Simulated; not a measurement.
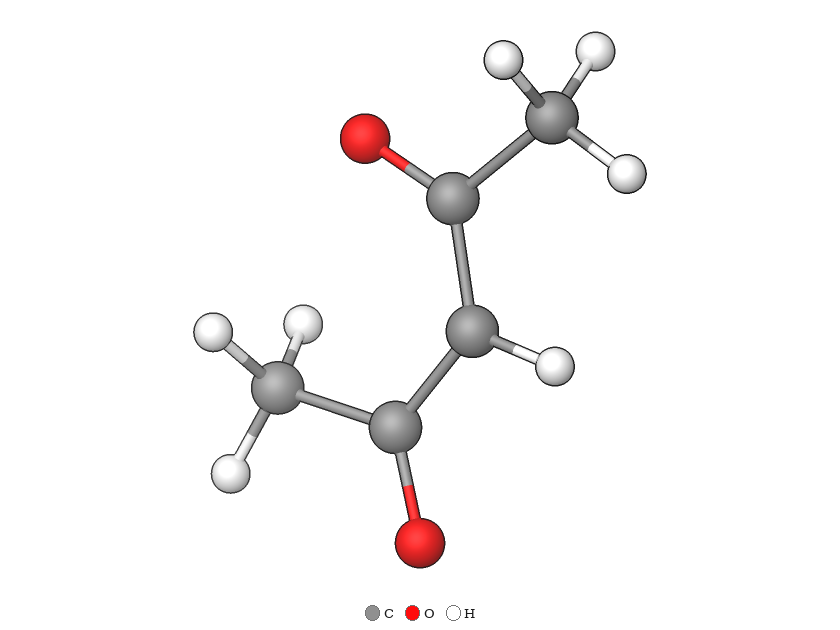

The structure as it stands in the input.

Input:

```yaml
crystal:
  periodic: [false, false, false]
  atoms:
    - {symbol: C, position_ang: [1.227710, -1.979276, 0.434163]}
    - {symbol: C, position_ang: [0.691146, -0.553022, 0.303630]}
    - {symbol: O, position_ang: [1.413242, 0.347601, 0.777846]}
    - {symbol: C, position_ang: [-0.555182, -0.422852, -0.336859]}
    - {symbol: C, position_ang: [-1.275099, 0.775409, -0.586798]}
    - {symbol: C, position_ang: [-0.679582, 2.094847, -0.132949]}
    - {symbol: O, position_ang: [-2.376946, 0.797570, -1.163493]}
    - {symbol: H, position_ang: [0.562838, -2.735481, 0.010293]}
    - {symbol: H, position_ang: [1.393927, -2.198508, 1.493445]}
    - {symbol: H, position_ang: [2.201474, -2.037229, -0.062126]}
    - {symbol: H, position_ang: [-1.041415, -1.327554, -0.688630]}
    - {symbol: H, position_ang: [-1.369716, 2.897211, -0.402010]}
    - {symbol: H, position_ang: [0.299944, 2.255093, -0.589982]}
    - {symbol: H, position_ang: [-0.492331, 2.086180, 0.943469]}
basis:
  gaussian: {orbitals: def2-SVP}
total_charge: -1
hamiltonian: {xc: {name: r2SCAN}, dispersion: d4}
md: {timestep: 2 fs, n_steps: 20, ensemble: nvt_nose_hoover, temperature: 1000, initial_velocities: maxwell_boltzmann, seed: 144}
```

Command:

```sh
dft run in.yaml --threads 4 --pin off --events-out ev --progress --plain --max-ram 11315MiB
```

Output (its end):

```
mean field -9381.17330456 eV, -344.7517601548 hartree, gradient 1.9e-5 eV, S^2 0.000000; 1 other end points of the search recorded, 0 dependent functions left out
the calculation of the forces begins
reference -9381.17331426 eV, -344.7517605113 hartree; 27, 27 occupied and 106, 106 virtual orbitals, 1482 factors
md step    20: t =    40.00 fs  T =   527.8 K  F+E_penalty+E_count = -9381.25966372 eV  E_kin = 0.818742 eV  conserved = -9380.49932553 eV  (53 SCF iters, 5 dispersion substeps)
Total energy: -9381.25967342 eV, -344.7549341521 hartree
Atom 0 at     1.220567    -1.980566     0.248898 Å, force    -1.956674     1.336559     0.039877 eV/Å
Atom 1 at     0.650643    -0.516530     0.472669 Å, force     2.960837    -2.306073    -1.861432 eV/Å
Atom 2 at     1.542828     0.251325     0.840603 Å, force     0.023626     1.653584     1.148618 eV/Å
Atom 3 at    -0.576396    -0.394461    -0.108328 Å, force    -3.328635     1.190317    -0.617824 eV/Å
Atom 4 at    -1.329937     0.759473    -0.515458 Å, force     0.282302     1.445123    -0.593121 eV/Å
Atom 5 at    -0.794302     2.181291    -0.247998 Å, force     2.270166    -0.948026     0.298690 eV/Å
Atom 6 at    -2.307498     0.777850    -1.285124 Å, force    -0.552094    -1.050993     0.211799 eV/Å
Atom 7 at     0.582489    -2.681920    -0.249642 Å, force    -0.562565    -0.565477    -0.772527 eV/Å
Atom 8 at     1.332007    -2.330295     1.208337 Å, force     0.348345    -1.366537     3.102302 eV/Å
Atom 9 at     2.205960    -1.983306    -0.103377 Å, force     1.812067     0.385975    -1.208456 eV/Å
Atom 10 at    -1.084323    -1.292490    -0.455407 Å, force     0.063057    -0.336363    -0.064663 eV/Å
Atom 11 at    -1.590398     2.913156    -0.057841 Å, force     0.015181    -0.057527     0.144954 eV/Å
Atom 12 at    -0.269148     2.438195    -1.208916 Å, force    -0.465149     0.133041     0.445523 eV/Å
Atom 13 at     0.059980     2.119559     0.496812 Å, force    -0.910463     0.486398    -0.273740 eV/Å
Dipole moment:     0.176077    -0.194103     0.095913 e Å
```

The run converged.

Timing: the run behind this (14 atoms in its input) took 67 s of wall time on 4 threads of Arm Neoverse V2. The host was shared with other jobs. The program was a development build.
